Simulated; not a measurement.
**What a change does: single-point calculation on HfClF3**

System: HfClF3.
Method of the first run: RKS PBE-D4/def2-TZVP.

Text and figures count atoms from 1; the logs count them from 0 in places.

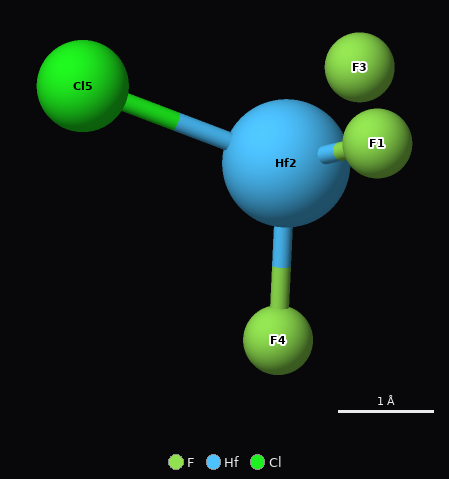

The structure (ball-and-stick view, seen at a tilt; atoms are numbered from 1 in the order of the input). Sticks mark near contacts. Bond lengths as drawn: Cl–Hf 2.35 Å and F–Hf 1.56 to 1.91 Å.

The input, the first run:
```yaml
crystal:
  periodic: [false, false, false]
  atoms:
    - { symbol: F, position_ang: [-0.677467, -0.517555, 1.727937] }
    - { symbol: Hf, position_ang: [-0.108967, -0.167379, 0.314731] }
    - { symbol: F, position_ang: [1.884238, -0.755489, 0.227205] }
    - { symbol: F, position_ang: [-1.09407, -1.131287, -1.001846] }
    - { symbol: Cl, position_ang: [-0.286058, 2.141526, -0.076199] }
basis:
  gaussian: { orbitals: def2-TZVP }
hamiltonian:
  xc: pbe
  dispersion: d4
output:
  forces: true
```

Launched with:
```bash
dft run input.yaml --threads 1 --pin off --max-ram 2560MiB --backend cpu --events-out ev --progress --plain --runs-dir out
```

Hardware: 1 thread of Arm Neoverse N1, 98 GiB of memory available, shared host.

Output (the first run):
```
Engine: dft, aarch64-unknown-linux-gnu
Functional definition: PBE
  parameter kappa = 0.804
  parameter beta = 0.06672455060314922
  exchange = pbe_x(kappa = kappa, mu = beta*pi^2/3)
  correlation = pbe_c(beta = beta)
1069 factors; their error is unknown
mean field evaluation 1: about -21971.5453 eV, gradient 7.0e1 eV
mean field evaluation 2: about -21898.7745 eV, gradient 2.3e2 eV
mean field evaluation 4: about -21977.9246 eV, gradient 1.9e1 eV
mean field evaluation 8: about -21978.4242 eV, gradient 2.7e-1 eV
mean field evaluation 16: about -21978.4185 eV, gradient 2.6e-4 eV
mean field -21978.41852272 eV, -807.6919832030 hartree, gradient 5.8e-5 eV, S^2 0.000000; 0 other end points of the search recorded, 0 dependent functions left out
the calculation of the forces begins
reference -21978.41856689 eV, -807.6919848261 hartree; 28, 28 occupied and 142, 142 virtual orbitals, 1069 factors
Total energy: -21978.51677796 eV, -807.6955940163 hartree
Atom 0 at    -0.677467    -0.517555     1.727937 Å, force    -7.893583    -4.808360    19.391949 eV/Å
Atom 1 at    -0.108967    -0.167379     0.314731 Å, force    10.814520     4.164319   -19.749003 eV/Å
Atom 2 at     1.884238    -0.755489     0.227205 Å, force    -2.366669     0.624645     0.307384 eV/Å
Atom 3 at    -1.094070    -1.131287    -1.001846 Å, force    -0.404738    -0.279354    -0.078774 eV/Å
Atom 4 at    -0.286058     2.141526    -0.076199 Å, force    -0.149530     0.298751     0.128444 eV/Å
Dipole moment:    -0.345792    -0.073227     0.408900 e Å
```

For the second run the input was changed thus:
```diff
-    - { symbol: Hf, position_ang: [-0.108967, -0.167379, 0.314731] }
-    - { symbol: F, position_ang: [1.884238, -0.755489, 0.227205] }
-    - { symbol: F, position_ang: [-1.09407, -1.131287, -1.001846] }
-    - { symbol: Cl, position_ang: [-0.286058, 2.141526, -0.076199] }
+    - { symbol: Hf, position_ang: [0.194015, 0.019246, -0.438437] }
+    - { symbol: F, position_ang: [2.046355, -0.527299, -0.519777] }
+    - { symbol: F, position_ang: [-0.791088, -0.944661, -1.755014] }
+    - { symbol: Cl, position_ang: [0.016924, 2.328152, -0.829367] }
```

Predict how the results change.

With the same method and basis, the second run lies 34.6 kcal/mol lower. The largest force goes from 22.898 to 4.106 eV/Å.

Output (the second run):
```
Engine: dft, aarch64-unknown-linux-gnu
Functional definition: PBE
  parameter kappa = 0.804
  parameter beta = 0.06672455060314922
  exchange = pbe_x(kappa = kappa, mu = beta*pi^2/3)
  correlation = pbe_c(beta = beta)
1069 factors; their error is unknown
mean field evaluation 1: about -21971.2477 eV, gradient 7.4e1 eV
mean field evaluation 2: about -21630.2335 eV, gradient 3.5e2 eV
mean field evaluation 4: about -21975.2401 eV, gradient 5.6e1 eV
mean field evaluation 8: about -21979.9314 eV, gradient 7.2e-1 eV
mean field evaluation 16: about -21979.9252 eV, gradient 1.1e-3 eV
mean field -21979.92524222 eV, -807.7473541230 hartree, gradient 3.6e-5 eV, S^2 0.000000; 0 other end points of the search recorded, 0 dependent functions left out
the calculation of the forces begins
reference -21979.92528739 eV, -807.7473557831 hartree; 28, 28 occupied and 142, 142 virtual orbitals, 1069 factors
Total energy: -21980.01759400 eV, -807.7507479886 hartree
Atom 0 at    -0.677467    -0.517555     1.727937 Å, force     1.485426     0.928036    -3.714084 eV/Å
Atom 1 at     0.194015     0.019246    -0.438437 Å, force    -0.813810    -1.161627     3.511210 eV/Å
Atom 2 at     2.046355    -0.527299    -0.519777 Å, force    -1.052386     0.353096    -0.059467 eV/Å
Atom 3 at    -0.791088    -0.944661    -1.755014 Å, force     0.319073     0.314050     0.273214 eV/Å
Atom 4 at     0.016924     2.328152    -0.829367 Å, force     0.061697    -0.433555    -0.010872 eV/Å
Dipole moment:     0.152907     0.182513    -0.472704 e Å
```

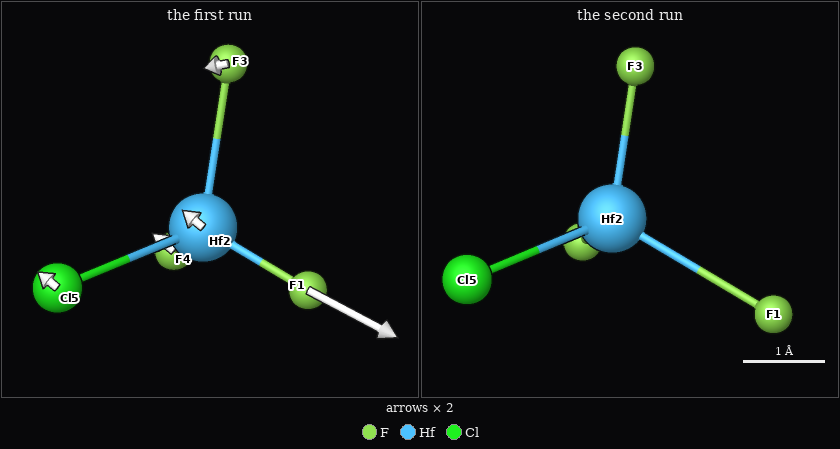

The two input geometries at one scale (ball-and-stick view, seen at a tilt). The white arrows on the first give the shifts of the atoms after the best rigid fit, magnified 2 times. The largest move after the best rigid fit is that of F1, 0.66 Å. By element the largest moves are F 0.66 Å, Hf 0.18 Å, Cl 0.17 Å. Among the contacts that change: F1–Hf2 1.563 → 2.396 Å, Hf2–F3 2.080 → 1.933 Å.

The two runs side by side:

```tsv
quantity	the first run	the second run
outcome	converged	converged
total energy (hartree)	−807.695594	−807.750748
largest force (eV/Å)	22.898	4.106
basis functions	170	170
wall time (shared host)	8.7 s	8.7 s
```
